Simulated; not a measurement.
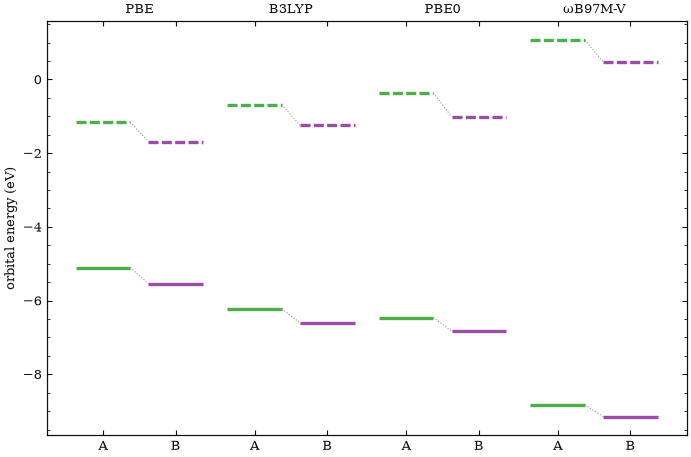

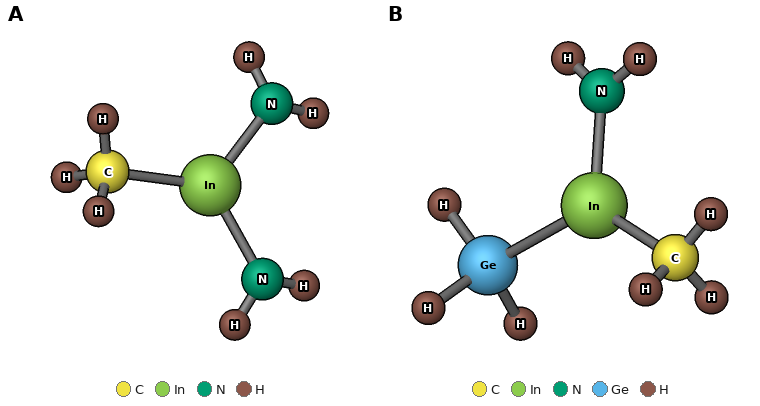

One change: A, CH₇InN₂ (SMILES [CH3][In]([NH2])[NH2]), becomes B, CH₈GeInN (SMILES [CH3][In]([NH2])[GeH3]). NH₂ on In is replaced by GeH₃. HOMO (solid) and LUMO (dashed) computed in def2-TZVPP at PBE0-D4/def2-TZVP geometries, both minima by their frequencies, gas phase. Empty levels above zero depend strongly on the basis.

**What does the change do to HOMO and LUMO?**

PBE: the HOMO falls by 0.44 eV, the LUMO falls by 0.53 eV, and the separation goes from 3.95 to 3.86 eV. B3LYP: the HOMO falls by 0.38 eV, the LUMO falls by 0.56 eV, and the separation goes from 5.54 to 5.36 eV. PBE0: the HOMO falls by 0.36 eV, the LUMO falls by 0.64 eV, and the separation goes from 6.09 to 5.82 eV. ωB97M-V: the HOMO falls by 0.32 eV, the LUMO falls by 0.59 eV, and the separation goes from 9.90 to 9.62 eV.

**Do the functionals agree on the effect?**

They agree on the direction for both levels; the HOMO shift lies between −0.44 and −0.32 eV and the LUMO shift between −0.64 and −0.53 eV, while the separations themselves differ by up to 5.9 eV between functionals.

Note: core potentials past krypton; spin-orbit coupling is left out, and with In it can shift these values.
